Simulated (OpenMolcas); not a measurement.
**CHNO (charge +1): single-point calculation (part 1 of 4)**

The run: single-point calculation of CHNO, charge +1, multiplicity 2. Method and program: CCSD(T)/def2-SV(P), ROHF (OpenMolcas 26.06).

The geometry is that of the parent species in another charge or spin state. The geometry comes from this level: PBE0-D4/def2-TZVP.

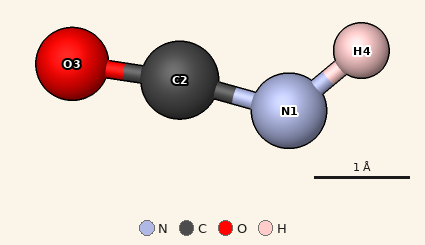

*The structure as given in the input (ball-and-stick view, seen at a tilt; atoms are numbered from 1 in the order of the input).*

### Input
```
&GATEWAY
  BasLib = $CurrDir
  Coord
  4
  bohr
  N      0.95431169    -0.73850497    -0.79859826
  C     -0.87362039     0.30386796     0.08768329
  O     -2.76240165     1.21925130     0.72452100
  H      2.68152137    -0.78461429    -0.01360603
  Basis = def2-SVP
  Group = NoSym

&SEWARD

&SCF
  UHF
  Charge = 1
  Spin = 2
  PrOrbitals = 0

&RASSCF
  FileOrb = $Project.UnaOrb
  Spin = 2
  Nactel = 1 0 0
  Inactive = 10
  Ras2 = 1
  OutOrbitals = Canonical
  OrbListing = Nothing

&MOTRA
  JobIph
  Frozen = 3

&CCSDT
  CCT
  Triples = 3
  Iterations = 50
  Extrapolation = 5 4
```

Run as:
```bash
export MOLCAS_MEM=1860
pymolcas job.inp > job.log
```

### Log
```
--- Start Module: gateway ---

                                              &GATEWAY

                       available to each process: 1.9 GB of memory, 1 thread

 Basis Set     1 Label: N.DEF2-SVP
 Basis set is read from library:.
 basistype.tbl is not found

 Basis Set     2 Label: C.DEF2-SVP
 Basis set is read from library:.
 basistype.tbl is not found

 Basis Set     3 Label: O.DEF2-SVP
 Basis set is read from library:.
 basistype.tbl is not found

 Basis Set     4 Label: H.DEF2-SVP
 Basis set is read from library:.
 basistype.tbl is not found

++    Symmetry information:
      ---------------------

                    Character Table for C1

                             E
                    a        1  x, y, xy, Rz, z, xz, Ry, yz, Rx, I
--

++    Basis set information:
      ----------------------

      Basis set label: N.DEF2-SVP.........

      Electronic valence basis set:
      ------------------
      Associated Effective Charge   7.000000 au
      Associated Actual Charge      7.000000 au
      Nuclear Model: Point charge

      Shell  nPrim  nBasis  Cartesian Spherical Contaminant
         s       7       3        X
         p       4       2        X
         d       1       1                 X

      Basis set label: C.DEF2-SVP.........

      Electronic valence basis set:
      ------------------
      Associated Effective Charge   6.000000 au
      Associated Actual Charge      6.000000 au
      Nuclear Model: Point charge

      Shell  nPrim  nBasis  Cartesian Spherical Contaminant
         s       7       3        X
         p       4       2        X
         d       1       1                 X

      Basis set label: O.DEF2-SVP.........

      Electronic valence basis set:
      ------------------
      Associated Effective Charge   8.000000 au
      Associated Actual Charge      8.000000 au
      Nuclear Model: Point charge

      Shell  nPrim  nBasis  Cartesian Spherical Contaminant
         s       7       3        X
         p       4       2        X
         d       1       1                 X

      Basis set label: H.DEF2-SVP.........

      Electronic valence basis set:
      ------------------
      Associated Effective Charge   1.000000 au
      Associated Actual Charge      1.000000 au
      Nuclear Model: Point charge

      Shell  nPrim  nBasis  Cartesian Spherical Contaminant
         s       4       2        X
--

++    Molecular structure info:
      -------------------------

                    ************************************************
                    **** Cartesian Coordinates / bohr, angstrom ****
                    ************************************************

     Center  Label                x              y              z                     x              y              z
        1      N1               0.954312      -0.738505      -0.798598              0.505000      -0.390800      -0.422600
        2      C2              -0.873620       0.303868       0.087683             -0.462300       0.160800       0.046400
        3      O3              -2.762402       1.219251       0.724521             -1.461800       0.645200       0.383400
        4      H4               2.681521      -0.784614      -0.013606              1.419000      -0.415200      -0.007200

                    ***************************************
                    *    InterNuclear Distances / bohr    *
                    ***************************************

               1 N1            2 C2            3 O3            4 H4
    1 N1       0.000000
    2 C2       2.283281        0.000000
    3 O3       4.468407        2.193395        0.000000
    4 H4       1.897786        3.719420        5.847786        0.000000

                    *******************************************
                    *    InterNuclear Distances / angstrom    *
                    *******************************************

               1 N1            2 C2            3 O3            4 H4
    1 N1       0.000000
    2 C2       1.208260        0.000000
    3 O3       2.364579        1.160695        0.000000
    4 H4       1.004265        1.968232        3.094515        0.000000

                    **************************************
                    *    Valence Bond Angles / degree    *
                    **************************************
                          Atom centers                 Phi
                      2 C2       1 N1       4 H4       125.39
                      1 N1       2 C2       3 O3       173.03

           ***************************************************************
           *              Valence Dihedral Angles / degree               *
           ***************************************************************
                    Atom centers                       Phi1     Phi2     Theta
           3 O3       2 C2       1 N1       4 H4        173.03   125.39  -179.95
--

            Nuclear Potential Energy             59.48059407 au

--- Stop Module: gateway /rc=_RC_ALL_IS_WELL_ ---

--- Start Module: seward ---

                                              &SEWARD

                       available to each process: 1.9 GB of memory, 1 thread

               SEWARD will generate:
                  Multipole Moment integrals up to order  2
                  Kinetic Energy integrals
                  Nuclear Attraction integrals (point charge)
                  One-Electron Hamiltonian integrals
                  Velocity integrals
                  Orbital angular momentum around ( -0.8976   0.2794   0.0336 )
                  Velocity quadrupole around ( -0.8976   0.2794   0.0336 )
                  Two-Electron Repulsion integrals

                   Integrals are discarded if absolute value <: 1.00E-14
                   Integral cutoff threshold is set to       <: 1.00E-16

            Nuclear Potential Energy             59.48059407 au

      Basis set specifications :
      Symmetry species         a
      Basis functions           44

--- Stop Module: seward /rc=_RC_ALL_IS_WELL_ ---

--- Start Module: scf ---

                                                &SCF

                       available to each process: 1.9 GB of memory, 1 thread

++    Input section:
      --------------

      Header of the integral files:

      Cartesian coordinates in angstrom:
      -----------------------------------------------------
      No.  Label        X            Y            Z
      -----------------------------------------------------
       1   N1         0.50500000  -0.39080000  -0.42260000
       2   C2        -0.46230000   0.16080000   0.04640000
       3   O3        -1.46180000   0.64520000   0.38340000
       4   H4         1.41900000  -0.41520000  -0.00720000
      -----------------------------------------------------
      Nuclear repulsion energy =   59.48059407
--

++    Orbital specifications:
      -----------------------

      Symmetry species               1
                                     a
      Frozen orbitals                0
      Start temperature = 0.500
      End temperature   = 0.010
      Temperature Factor= 0.460
      Deleted orbitals               0
      Total number of orbitals      44
      Number of basis functions     44
--

      Molecular charge                           1.000

++    Optimization specifications:
      ----------------------------

      SCF Algorithm: Conventional USCF
      D(i)-D(i-1) density differences are used
      Number of density matrices in core                 5
      Maximum number of NDDO SCF iterations            400
      Maximum number of HF SCF iterations              400
      Threshold for SCF energy change             1.00E-09
      Threshold for density matrix                1.00E-04
      Threshold for Fock matrix                   1.50E-04
      Threshold for linear dependence             1.00E-09
      Threshold at which DIIS is turned on        1.50E-01
      Maximum depth in the DIIS procedure                5
      Maximum depth in the BFGS Hessian update          30
      Threshold at which QNR/C2DIIS is turned on  7.50E-02
      Threshold for Norm(delta) (QNR/C2DIIS)      1.00E-03
      All orbitals punched on: UHFORB
--

      Input vectors read from INPORB
      Orbital file label: *Guess orbitals

++ Convergence information
                               UHF SCF        iterations: Energy and convergence statistics

Iter     Tot. SCF        One-elec.       Two-elec.     Energy      Max Dij or  Max Fij      DNorm      TNorm      AccCon     Time
         Energy          Energy          Energy        Change      Delta Norm                                                in Sec.
   1  -162.311724945  -332.632752529   110.840433511   0.00E+00    1.51E-01*   7.18E-01*    7.07E+00   7.32E+01   None         0.
   2  -165.012416488  -336.802298489   112.309287928  -2.70E+00*   5.43E-01*   4.53E-01*    6.78E+00   7.34E+01   EDIIS        0.
   3  -164.852003620  -335.434032766   111.101435073   1.60E-01*   2.20E-01*   4.27E-01*    5.89E+00   7.33E+01   EDIIS        0.
   4  -166.862970676  -339.079361032   112.735796284  -2.01E+00*   5.01E-01*   3.17E-01*    3.71E+00   7.37E+01   EDIIS        0.
   5  -166.760360258  -336.853392595   110.612438265   1.03E-01*   9.01E-02*   1.54E-01*    1.64E+00   7.33E+01   EDIIS        0.
   6  -167.220322139  -337.946612958   111.245696747  -4.60E-01*   1.42E-01*   6.18E-02*    6.90E-01   7.34E+01   EDIIS        0.
   7  -167.234265705  -338.185921614   111.471061837  -1.39E-02*   8.93E-02*   3.95E-02*    2.21E-01   7.35E+01   EDIIS        0.
   8  -167.238786238  -338.098403212   111.379022902  -4.52E-03*   4.32E-02*   1.92E-02*    1.28E-01   7.35E+01   EDIIS        0.

       Fermi aufbau procedure completed!
      nOcc(alpha)=   11
      nOcc(beta) =   10

   9  -167.240704820  -338.172862371   111.451563480  -1.92E-03*   4.24E-02*   3.03E-03*    8.86E-02   7.35E+01   c2DIIS       0.
  10  -167.241011829  -338.163056924   111.441451023  -3.07E-04*   5.59E-02*   1.55E-02*    7.60E-02   7.35E+01   QNRc2DIIS    0.
  11  -167.241929689  -338.126548432   111.404024671  -9.18E-04*   1.12E-01*   9.71E-03*    5.54E-02   7.35E+01   QNRc2DIIS    0.
  12  -167.243189213  -338.136650014   111.412866729  -1.26E-03*   7.05E-02*   4.26E-03*    1.13E-01   7.35E+01   QNRc2DIIS    0.
  13  -167.243510281  -338.147371000   111.423266647  -3.21E-04*   4.75E-02*   4.12E-03*    6.93E-02   7.35E+01   QNRc2DIIS    0.
  14  -167.243717712  -338.153658042   111.429346257  -2.07E-04*   1.43E-02*   1.30E-03*    4.67E-02   7.35E+01   QNRc2DIIS    0.
  15  -167.243740060  -338.150225736   111.425891604  -2.23E-05*   1.89E-02*   6.05E-04*    1.33E-02   7.35E+01   QNRc2DIIS    0.
  16  -167.243744742  -338.149403152   111.425064338  -4.68E-06*   8.14E-03*   3.31E-04*    1.73E-02   7.35E+01   QNRc2DIIS    0.
  17  -167.243746859  -338.149112912   111.424771982  -2.12E-06*   1.18E-03*   1.26E-04     7.66E-03   7.35E+01   QNRc2DIIS    0.
  18  -167.243746998  -338.149308284   111.424967214  -1.39E-07*   5.30E-04    5.32E-05     1.22E-03   7.35E+01   QNRc2DIIS    0.
  19  -167.243747028  -338.149384024   111.425042923  -3.05E-08*   1.76E-04    2.44E-05     6.01E-04   7.35E+01   QNRc2DIIS    0.
  20  -167.243747032  -338.149321421   111.424980316  -3.72E-09*   6.49E-05    6.69E-06     2.10E-04   7.35E+01   QNRc2DIIS    0.
  21  -167.243747033  -338.149337544   111.424996439  -4.93E-10    7.03E-06    1.92E-06     8.57E-05   7.35E+01   QNRc2DIIS    0.

       Convergence after  21 Iterations
--

 *****************************************************************************************************************************
 *                                             SCF/KS-DFT Program, Final results                                             *
 *                                                       Final Results                                                       *
 *****************************************************************************************************************************

::    Total SCF energy                               -167.2437470327
      One-electron energy                            -338.1493375438
      Two-electron energy                             111.4249964389
      Nuclear repulsion energy                         59.4805940722
      Kinetic energy (interpolated)                   166.9146174797
      Virial theorem                                    1.0019718438
      Total spin, S(S+1)                                0.9176419948
      Total spin, S                                     0.5805748446
      Max non-diagonal density matrix element           0.0000036741
      Max non-diagonal Fock matrix element              0.0000009204

      No orbitals printed
      No orbitals printed

++    Molecular charges:
      ------------------

      Mulliken charges per centre
      ---------------------------

                            N1                      C2                      O3                      H4
                     alpha        beta       alpha        beta       alpha        beta       alpha        beta
      Total        4.0049      3.0804      2.4252      3.0220      4.3097      3.5887      0.2603      0.3089
      Total              7.0853                  5.4471                  7.8984                  0.5692

      Charge           -0.0853                  0.5529                  0.1016                  0.4308

      Total electronic charge=   21.000000

      Total            charge=    1.000000
--

++    Molecular orbitals:
      -------------------

      Title: Natural orbitals

      Molecular orbitals for symmetry species 1: a

          Orbital            1         2         3         4         5         6         7         8         9        10
          Energy          -20.9867  -15.6628  -12.0471   -1.0520   -0.9362   -1.3655   -1.4959   -1.6599   -1.0090   -0.9366
          Occ. No.          2.0000    2.0000    2.0000    1.9998    1.9997    1.9995    1.9989    1.9980    1.9962    1.9208
```

The OpenMolcas run behind this (4 atoms in its input) took 6.3 s on one thread of Arm Neoverse V1. The host was shared, so the time is rough.
